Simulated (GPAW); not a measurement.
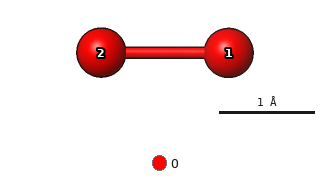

**Figure 1.** The structure (ball-and-stick view, seen on its broad side; atoms are numbered from 1 in the order of the input).

O₂ (charge −1): property calculation

O₂ (superoxide), charge −1, multiplicity 2, computed with OLYP/real-space grid, UKS, dispersion D4, scalar-relativistic datasets (GPAW 26.7.0).

The geometry comes from this level: GFN2-xTB. Figures and captions count atoms from 1; the log counts them from 0 in places.

Input (sp.py)
```python
from ase.calculators.mixing import SumCalculator
from ase.io.zmatrix import parse_zmatrix
from dftd4.ase import DFTD4
from gpaw import GPAW, setup_paths
from gpaw.analyse.hirshfeld import HirshfeldPartitioning
from gpaw.atom.configurations import parameters
from gpaw.atom.generator import Generator
from gpaw.utilities.adjust_cell import adjust_cell

# Structure
zmat = """
O
O 1 r2
"""
values = dict(r2=1.34148)
system = parse_zmatrix(zmat, defs=values)
adjust_cell(system, 5.0, h=0.2)
system.set_initial_magnetic_moments([1.0, 0.0])

# No datasets are shipped for this functional: make them
for symbol in ['O']:
    Generator(symbol, xcname='GGA_X_OPTX+GGA_C_LYP', scalarrel=True, nofiles=True, txt=None).run(**parameters[symbol])
setup_paths.insert(0, '.')

# GPAW settings
calc = GPAW(mode='fd',
            legacy_gpaw=True,
            symmetry='off',
            poissonsolver={'name': 'MomentCorrectionPoissonSolver', 'poissonsolver': 'fast', 'moment_corrections': 9},
            occupations={'name': 'fermi-dirac', 'width': 0.0, 'fixmagmom': True},
            charge=-1,
            h=0.2,
            xc='GGA_X_OPTX+GGA_C_LYP',
            maxiter=100,
            txt='-')
system.calc = SumCalculator([DFTD4(method='OLYP'), calc])

energy = system.get_potential_energy()
print(f'Energy = {energy:.5f} eV')
forces = system.get_forces()
print('Forces (eV/Ang)')
for symbol, f in zip(system.symbols, forces):
    print(f'{symbol:2} {f[0]:9.4f} {f[1]:9.4f} {f[2]:9.4f}')
print('Moments:', calc.get_magnetic_moments(system).round(3))
hirshfeld = HirshfeldPartitioning(calc)
charges = hirshfeld.get_charges()
volumes = hirshfeld.get_effective_volume_ratios()
for symbol, q, v in zip(system.symbols, charges, volumes):
    print(f'{symbol:2} charge {q:7.3f}  volume ratio {v:6.3f}')
```

Machine: 1 thread of Intel Xeon (Granite Rapids), 12 GiB of memory available, shared host.

Command:
```bash
OMP_NUM_THREADS=1 python sp.py
```

Log
```
___ ___ ___ _ _ _
 |   |   |_  | | | |
 | | | | | . | | | |
 |__ |  _|___|_____|  26.7.0
 |___|_|

units:  Angstrom and eV
cores:  1
OpenMP: False

Versions:
  Python: 3.12.14
  ASE:    3.29.0
  Numpy:  2.5.5
  Scipy:  1.18.1
  Libxc:  7.0.0

        _gpaw.cpython-312-x86_64-linux-gnu.so

Input parameters:
  charge: -1
  h: 0.2
  maxiter: 100
  mode: fd
  occupations: {fixmagmom: True,
                name: fermi-dirac,
                width: 0.0}
  poissonsolver: {moment_corrections: 9,
                  name: MomentCorrectionPoissonSolver,
                  poissonsolver: fast}
  symmetry: off
  xc: GGA_X_OPTX+GGA_C_LYP

System changes: positions, numbers, cell, pbc, initial_charges, initial_magmoms

Initialize ...

species:
  O:
    name:    Oxygen
    Z:       8.0
    valence: 6
    core:    2
    charge:  0.0  # [|e|]
    file:    O.GGA_X_OPTX+GGA_C_LYP
    compensation charges:
      type: gauss
      rc: 0.21  # [Å]
      lmax: 2
    cutoffs:
      filter: 1.17  # [Å]
      core: 0.83  # [Å]
    projectors
    | kind |    occ | energy [eV] | rcut [Å] |
    |------|--------|-------------|----------|
    |   2s |  2.000 |     -24.147 |    0.688 |
    |   2p |  4.000 |      -8.970 |    0.598 |
    |    s |        |       3.065 |    0.688 |
    |    p |        |      18.241 |    0.598 |
    |    d |        |       0.000 |    0.619 |

    Using partial waves for O as LCAO basis

Reference energy: -4084.939785  # eV

Spin-polarized calculation.
Initial magnetic moment: 1.000000

Convergence criteria:
 Maximum [total energy] change in last 3 cyles: 0.0005 eV / valence electron
 Maximum integral of absolute [dens]ity change: 0.0001 electrons / valence electron
 Maximum integral of absolute [eigenst]ate change: 4e-08 eV^2 / valence electron
 Maximum number of scf [iter]ations: 100
 (Square brackets indicate name in SCF output, whereas a 'c' in
 the SCF output indicates the quantity has converged.)

Symmetries present (total): 1

  ( 1  0  0)
  ( 0  1  0)
  ( 0  0  1)

1 k-point (Gamma)
1 k-point in the irreducible part of the Brillouin zone
       k-points in crystal coordinates                weights
   0:     0.00000000    0.00000000    0.00000000          1/1

Wave functions: Uniform real-space grid
  Kinetic energy operator: 6*3+1=19 point O(h^6) finite-difference Laplacian
  ScaLapack parameters: grid=1x1, blocksize=None
  Wavefunction extrapolation:
    Improved wavefunction reuse through dual PAW basis

Occupation numbers: Fixed magnetic moment: 1.000
# Zero width

Eigensolver
   Davidson(niter=2)

Densities:
  Coarse grid: 60*52*52 grid
  Fine grid: 120*104*104 grid
  Total Charge: -1.000000

Density mixing:
  Method: fullspin
  Backend: msr1
  Linear mixing parameter: 0.05
  old densities: 10
  Width of damping distribution: 1.1
  Damping of long wavelength oscillations: 1  # (no daming)

Hamiltonian:
  XC and Coulomb potentials evaluated on a 120*104*104 grid
  Using the GGA_X_OPTX+GGA_C_LYP Exchange-Correlation functional
  Interpolation: tri-quintic (5. degree polynomial)
  Poisson solver: FastPoissonSolver using
    Stencil: 6*3+1=19 point O(h^6) finite-difference Laplacian
    FFT axes: []
    FST axes: [np.int64(1), np.int64(2), np.int64(0)]

    1 moment corrections:
      [center] range(0, 9)

XC parameters: GGA_X_OPTX+GGA_C_LYP with 2 nearest neighbor stencil

Memory estimate:
  Process memory now: 250.04 MiB
  Calculator: 142.06 MiB
    Density: 66.96 MiB
      Arrays: 42.04 MiB
      Localized functions: 1.50 MiB
      Mixer: 23.42 MiB
    Hamiltonian: 40.97 MiB
      Arrays: 31.24 MiB
      XC: 0.00 MiB
      Poisson: 9.63 MiB
      vbar: 0.10 MiB
    Wavefunctions: 34.13 MiB
      Arrays psit_nG: 18.73 MiB
      Eigensolver: 15.23 MiB
      Projections: 0.00 MiB
      Projectors: 0.17 MiB

Total number of cores used: 1

Number of atoms: 2
Number of atomic orbitals: 8
Number of bands in calculation: 8
Number of valence electrons: 13
Bands to converge: occupied

... initialized

Initializing position-dependent things.

Density initialized from atomic densities
Creating initial wave functions:
  8 bands from LCAO basis set

       .----------------------------.
      /|                            |
     / |                            |
    /  |                            |
   /   |                            |
  /    |                            |
 *     |                            |
 |     |                            |
 |     |                            |
 |     |                            |
 |     |         O  O               |
 |     |                            |
 |     |                            |
 |     .----------------------------.
 |    /                            /
 |   /                            /
 |  /                            /
 | /                            /
 |/                            /
 *----------------------------*

Atomic positions and initial magnetic moments

Positions:
   0 O      5.329260    5.200000    5.200000    ( 0.0000,  0.0000,  1.0000)
   1 O      6.670740    5.200000    5.200000    ( 0.0000,  0.0000,  0.0000)

Unit cell:
           periodic     x           y           z      points  spacing
  1. axis:    no    12.000000    0.000000    0.000000    60     0.2000
  2. axis:    no     0.000000   10.400000    0.000000    52     0.2000
  3. axis:    no     0.000000    0.000000   10.400000    52     0.2000

  Lengths:  12.000000  10.400000  10.400000
  Angles:   90.000000  90.000000  90.000000

Effective grid spacing dv^(1/3) = 0.2000

iter:   1 00:00:04   -14.110304                   +0.9999
iter:   2 00:00:04   -13.931099   +0.78  -0.71    +0.9999
iter:   3 00:00:05   -12.254734   +1.59  -0.59    +0.9999
iter:   4 00:00:06   -11.050633   +0.36  -0.86    +0.9999
iter:   5 00:00:07   -20.824636   +1.66  -1.03    +1.0000
iter:   6 00:00:09   -13.760560   +1.31  -0.95    +1.0000
iter:   7 00:00:10   -11.147794   +1.08  -0.87    +1.0000
iter:   8 00:00:11   -10.703076   +1.02  -0.71    +1.0000
iter:   9 00:00:12   -11.227025   +1.30  -1.27    +1.0000
iter:  10 00:00:13   -10.976680   +0.09  -1.32    +1.0000
iter:  11 00:00:14   -10.979218   -0.06  -1.54    +1.0000
iter:  12 00:00:15   -10.963105   -0.41  -1.53    +1.0000
iter:  13 00:00:16   -10.955806   -0.87  -1.76    +1.0000
iter:  14 00:00:17   -10.963600   -1.45  -1.98    +1.0000
iter:  15 00:00:18   -11.004093   -0.61  -2.13    +1.0000
iter:  16 00:00:19   -10.969081   -0.89  -2.05    +1.0000
iter:  17 00:00:21   -10.966084   -1.09  -2.08    +1.0000
iter:  18 00:00:22   -10.966942c  -1.76  -2.46    +1.0000
iter:  19 00:00:23   -10.968292c  -1.44  -2.56    +1.0000
iter:  20 00:00:24   -10.967206c  -2.12  -2.48    +1.0000
iter:  21 00:00:26   -10.967033c  -2.27  -2.78    +1.0000
iter:  22 00:00:27   -10.967058c  -3.16  -3.38    +1.0000
iter:  23 00:00:29   -10.967066c  -3.43  -3.63    +1.0000
iter:  24 00:00:30   -10.967063c  -3.59  -3.64    +1.0000
iter:  25 00:00:32   -10.967065c  -3.86  -3.79    +1.0000
iter:  26 00:00:33   -10.967058c  -4.16  -3.82    +1.0000
iter:  27 00:00:34   -10.967068c  -4.42  -4.06c   +1.0000
iter:  28 00:00:35   -10.967066c  -4.41  -4.29c   +1.0000
iter:  29 00:00:36   -10.967057c  -4.60  -4.34c   +1.0000
iter:  30 00:00:37   -10.967065c  -4.86  -4.26c   +1.0000
iter:  31 00:00:38   -10.967058c  -4.95  -4.44c   +1.0000
iter:  32 00:00:39   -10.967065c  -5.06  -4.36c   +1.0000
iter:  33 00:00:41   -10.967063c  -5.24  -4.44c   +1.0000
iter:  34 00:00:42   -10.967066c  -5.31  -4.92c   +1.0000
iter:  35 00:00:43   -10.967064c  -5.45  -4.84c   +1.0000
iter:  36 00:00:44   -10.967065c  -5.57  -4.66c   +1.0000
iter:  37 00:00:45   -10.967065c  -5.68  -4.52c   +1.0000
iter:  38 00:00:46   -10.967065c  -5.78  -4.48c   +1.0000
iter:  39 00:00:47   -10.967065c  -5.85  -4.45c   +1.0000
iter:  40 00:00:48   -10.967064c  -5.99  -4.39c   +1.0000
iter:  41 00:00:49   -10.967064c  -6.05  -4.55c   +1.0000
iter:  42 00:00:50   -10.967063c  -6.21  -4.61c   +1.0000
iter:  43 00:00:51   -10.967063c  -6.31  -4.62c   +1.0000
iter:  44 00:00:53   -10.967063c  -6.38  -4.87c   +1.0000
iter:  45 00:00:54   -10.967062c  -6.52  -4.81c   +1.0000
iter:  46 00:00:55   -10.967062c  -6.65  -5.15c   +1.0000
iter:  47 00:00:56   -10.967062c  -6.75  -5.23c   +1.0000
iter:  48 00:00:57   -10.967062c  -6.87  -5.97c   +1.0000
iter:  49 00:00:58   -10.967062c  -6.96  -5.80c   +1.0000
iter:  50 00:00:59   -10.967062c  -7.05  -6.25c   +1.0000
iter:  51 00:01:00   -10.967062c  -7.15  -6.17c   +1.0000
iter:  52 00:01:01   -10.967062c  -7.20  -6.09c   +1.0000
iter:  53 00:01:03   -10.967062c  -7.32  -6.01c   +1.0000
iter:  54 00:01:04   -10.967062c  -7.38  -5.92c   +1.0000
iter:  55 00:01:05   -10.967062c  -7.46c -6.22c   +1.0000

Converged after 55 iterations.

Dipole moment: (-5.999872, -5.200000, -5.200000) |e|*Ang

Total magnetic moment: (0.000000, 0.000000, 1.000000)
Local magnetic moments:
   0 O  ( 0.000000,  0.000000,  0.317100)
   1 O  ( 0.000000,  0.000000,  0.317080)

Energy contributions relative to reference atoms: (reference = -4084.939785)

Kinetic:        +16.104954
Potential:      -12.960286
External:        +0.000000
XC:             -15.373688
Entropy (-ST):   +0.000000
Local:           +1.261958
SIC:             +0.000000
--------------------------
Free energy:    -10.967062
Extrapolated:   -10.967062

Spin contamination: 0.059107 electrons
                   Up                     Down
 Band  Eigenvalues  Occupancy  Eigenvalues  Occupancy
    0    -20.35909    1.00000    -19.59426    1.00000
    1    -11.51237    1.00000    -10.51023    1.00000
    2     -3.45279    1.00000     -2.88533    1.00000
    3     -2.89633    1.00000     -1.55942    1.00000
    4     -2.00266    1.00000     -1.39499    1.00000
    5      1.94172    1.00000      3.41783    1.00000
    6      2.89232    1.00000      3.71491    0.00000
    7      3.89617    0.00000      3.95548    0.00000

Fermi levels: 3.80554, 3.56637

Energy = -11.02667 eV

Forces in eV/Ang:
  0 O     0.15338    0.00000   -0.00000
  1 O    -0.15339   -0.00000   -0.00000

Forces (eV/Ang)
O     0.1550    0.0000   -0.0000
O    -0.1550   -0.0000   -0.0000
Moments: [0.317 0.317]
O  charge  -0.493  volume ratio  1.746
O  charge  -0.493  volume ratio  1.746
```

Summary

```json
{"quantity": "outcome", "value": "converged"}
{"quantity": "energy relative to the program's reference atoms", "value": "−11.0267 eV"}
{"quantity": "dispersion energy", "value": "−0.002191 hartree"}
{"quantity": "largest force", "value": "0.155 eV/Å"}
{"quantity": "wall time", "value": "67 s"}
{"quantity": "peak memory", "value": "0.59 GiB"}
```

Notes

Further notes kept with the run: highest occupied level above vacuum; datasets made with stock radii, not tested.
